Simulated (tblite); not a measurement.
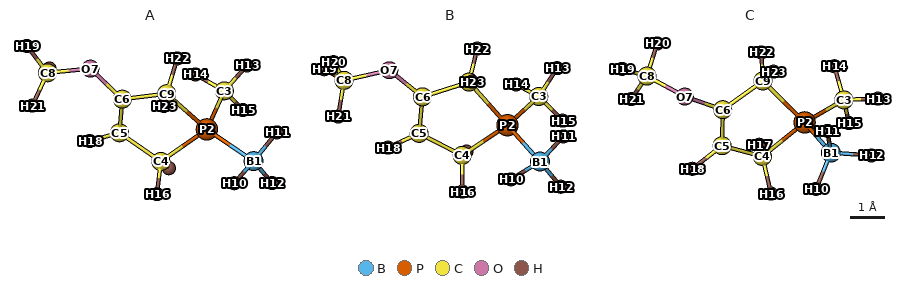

3 geometries from one relaxation of C6H14BOP, in shuffled order. The picture is a ball-and-stick view, seen from a free direction.

Level of theory: GFN2-xTB geometry optimisation, gas phase in tblite. 

Order the frames from highest to lowest energy.

C, B, A. They are steps 0, 53, 181, at +1.152 eV, +0.141 eV relative to the last. The energy falls by 1.152 eV in 181 geometry steps. H11 moves most after the best rigid fit: 1.63 Å. By element the largest moves are H 1.63 Å, O 1.00 Å, C 0.76 Å, B 0.74 Å, P 0.38 Å. Near-neighbour distances that change, for instance: C6–O7 1.435 → 1.358 Å, P2–C3 1.767 → 1.836 Å, B1–P2 1.861 → 1.919 Å, C5–C6 1.279 → 1.330 Å. Bond angles that change, for instance: C3–P2–C9 113.8° → 101.4°, P2–B1–H10 116.1° → 105.0°, B1–P2–C9 110.4° → 119.5°. Groups turn about C6–O7 by about 80°, P2–C4 by about 55°, P2–C9 by about 50°.
